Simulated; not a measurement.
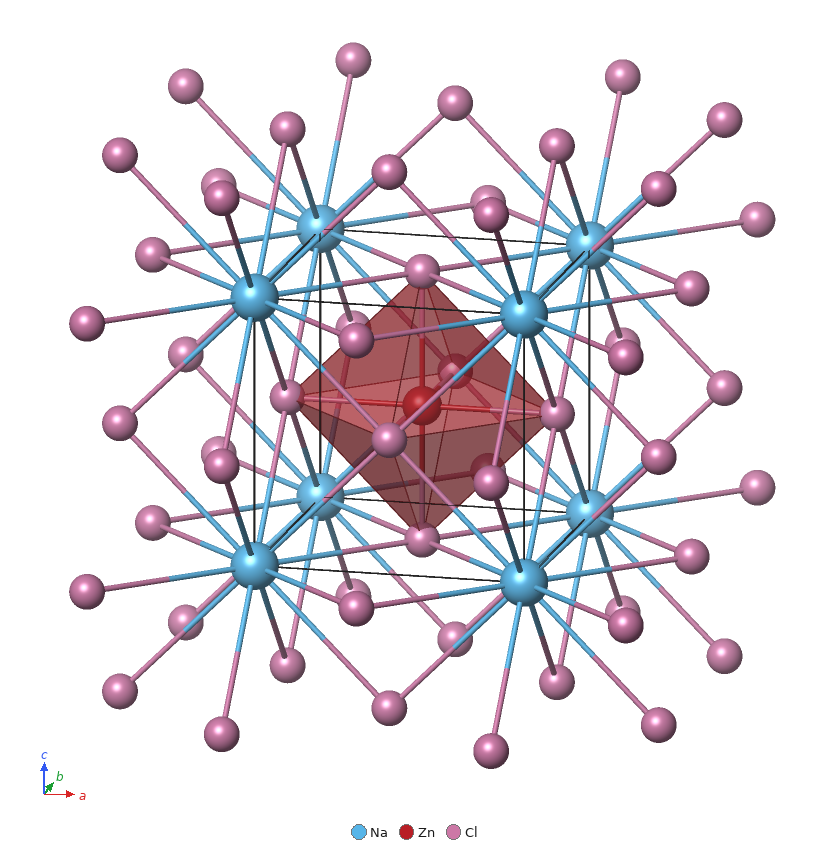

The image is a polyhedral drawing of a crystal, viewed slightly off an axis. The conventional unit cell is outlined; an atom on or near a face, edge or corner is repeated at each equivalent position. Some neighbours outside the box are added.

NaZnCl$_{3}$, cubic perovskite, space group Pm-3m (No. 221), a = 4.858 Å, b = 4.858 Å, c = 4.858 Å, α = 90.00°, β = 90.00°, γ = 90.00°. The structure comes from a structure type filled with these elements by a generator (whether the compound takes this form wasn't checked). Earlier steps of the study may have refined or changed the cell and positions. A calculation with the program used it as input.

This one geometry was computed with an electronic-structure code (DFT, plane waves, PAW) at three levels of theory: r2SCAN, HSE06 and PBE. It was relaxed beforehand with r2SCAN.

How does the band gap change with the level of theory?

PBE: a gap of 1.69 eV, indirect; r2SCAN: a gap of 2.34 eV, indirect; HSE06: a gap of 3.18 eV, indirect.

Collect the results in a table.

| level | cutoff (eV) | k-mesh of the run's cell | gap (eV) | pressure (GPa) |
| --- | --- | --- | --- | --- |
| r2SCAN | 500 | 6×6×6 | 2.34 | 0.0 |
| HSE06 | 420 | 4×4×4 | 3.18 | 0.7 |
| PBE | 420 | 6×6×6 | 1.69 | 1.4 |

Gaps are taken on the k-mesh, the band path or extra points of each run.

Wall times with 5 atoms in the input: PBE single point, 6.2 s; r2SCAN single point, 14 s; HSE06 single point, 1.9 min. They ran on 2 threads of Arm Neoverse N1. Launch command: `dft run input.yaml --threads 2 --pin off --max-ram 2211MiB --backend cpu --events-out ev --progress --plain --runs-dir out`. This isn't a like-for-like benchmark. The hosts were shared, so the times are rough. The program was a development build.
